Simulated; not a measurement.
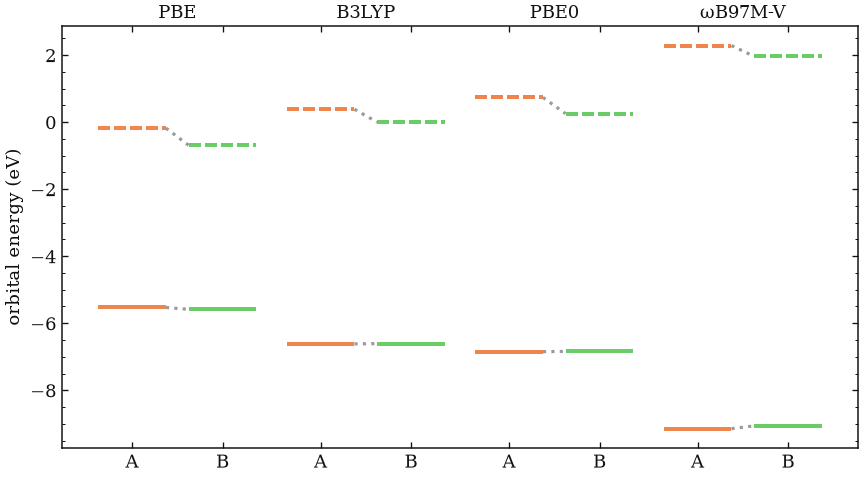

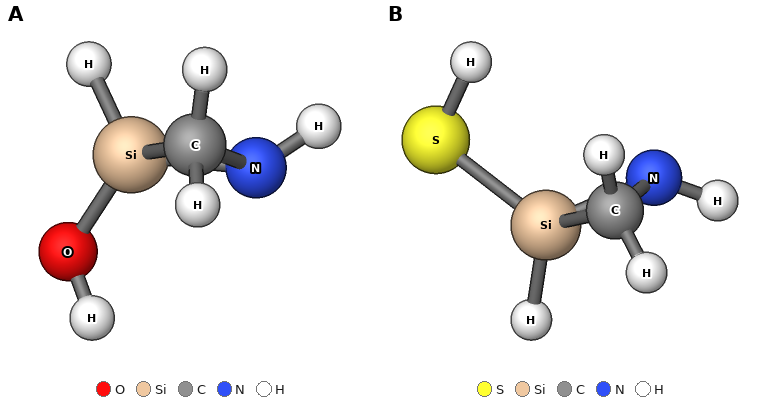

One change: A, CH₅NOSi (SMILES O[Si@H]1CN1), becomes B, CH₅NSSi (SMILES S[Si@@H]1CN1). OH on Si is replaced by SH. HOMO (solid) and LUMO (dashed) computed in def2-TZVPP at PBE0-D4/def2-TZVP geometries, both minima by their frequencies, gas phase. Empty levels above zero depend strongly on the basis.

### What does the change do to HOMO and LUMO?

PBE: the HOMO falls by 0.06 eV, the LUMO falls by 0.51 eV, and the separation goes from 5.35 to 4.89 eV. B3LYP: the HOMO hardly moves, the LUMO falls by 0.38 eV, and the separation goes from 7.00 to 6.61 eV. PBE0: the HOMO hardly moves, the LUMO falls by 0.48 eV, and the separation goes from 7.59 to 7.10 eV. ωB97M-V: the HOMO rises by 0.08 eV, the LUMO falls by 0.32 eV, and the separation goes from 11.43 to 11.03 eV.

### Do the functionals agree on the effect?

They agree on the larger shifts, and differ in sign only where the shift is under 0.1 eV; the HOMO shift lies between −0.06 and 0.08 eV and the LUMO shift between −0.51 and −0.32 eV, while the separations themselves differ by up to 6.1 eV between functionals.
